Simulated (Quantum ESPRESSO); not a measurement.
# Bands of ZrSe₂ along high-symmetry lines

A single layer of ZrSe₂ with a hexagonal cell, 3.4 Å from its lowest to its highest nuclei; a = 3.705 Å in the plane. The plot shows bands taken from a PBE calculation by Quantum ESPRESSO (a plane-wave cutoff of 1415 eV). Dots are the computed points. Zero is the top of the valence band.

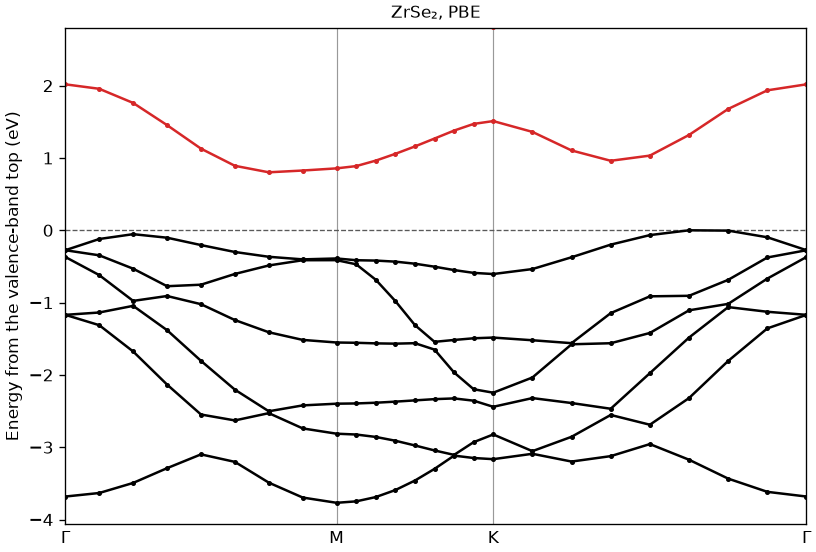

On the lines shown, the highest filled state is between Γ and K (about 38 % of the way from Γ), the lowest empty one between M and Γ (about 25 % of the way from M). That makes an indirect gap of 0.80 eV. Vertical transitions start at 1.10 eV, between Γ and K (about 50 % of the way from Γ). The uppermost set of filled bands, six in number, spans 3.8 eV on these lines. PBE as a rule gives too small a gap, so the measured one is probably larger. The run leaves out spin–orbit coupling, which splits some of these bands by up to a few tenths of an eV.

| point | highest filled (eV) | lowest empty (eV) | difference (eV) |
| --- | --- | --- | --- |
| Γ | −0.28 | 2.02 | 2.29 |
| M | −0.39 | 0.86 | 1.25 |
| K | −0.60 | 1.51 | 2.11 |

Measured cost of this study's runs, whether or not they are used above (Quantum ESPRESSO's pw.x, PBE, ZrSe2, 3 atoms, cutoff 104 Ry), all on 4 MPI ranks of Arm Neoverse V1, shared host:

| run | k-mesh | wall time |
| --- | --- | --- |
| SCF | 9×9×1 | 55 s |
| bands at fixed density | – | 27 s |

Each time is that of one step. Some steps read the files of earlier runs, which need not all be listed here.

[This study's Quantum ESPRESSO runs used version 7.5.]
